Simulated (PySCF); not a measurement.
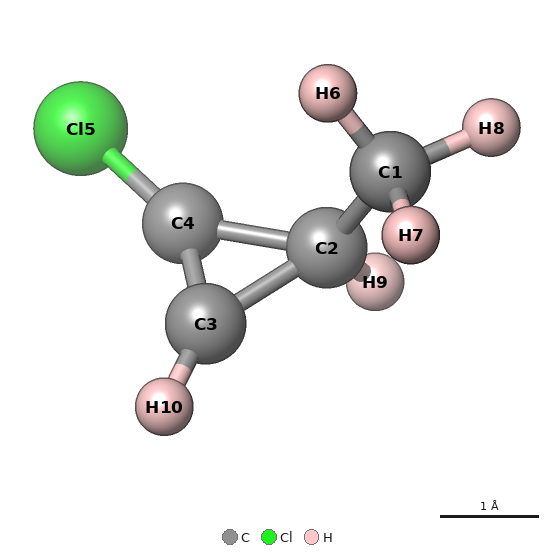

Orthographic view. Depth is shown by fading: the farther an atom, the more it takes the colour of the background. Geometry: a frame of a GFN2-xTB molecular-dynamics simulation, not a minimum.

Write a Z-matrix (Å, degrees) in the order of the atom numbers, with these reference atoms: 2 to 1; 3 to 2, 1; 4 to 3, 2, 1; 5 to 4, 3, 2; 6 to 1, 2, 3; 7 to 1, 6, 2; 8 to 1, 6, 7; 9 to 2, 1, 6; 10 to 3, 4, 2.

```
C  
C    1   1.440
C    2   1.496   1   120.2
C    3   1.306   2    67.3   1   110.0
Cl   4   1.665   3   151.2   2  -178.5
H    1   1.076   2   110.7   3   -64.5
H    1   1.092   6   108.3   2  -119.2
H    1   1.168   6   108.5   7  -113.7
H    2   1.067   1   123.6   6   137.7
H    3   1.072   4   145.9   2  -178.4
```

The PBE0/pcSseg-1 NMR shielding run behind this (10 atoms in its input) took 20 s of wall time on one thread (processor not recorded).
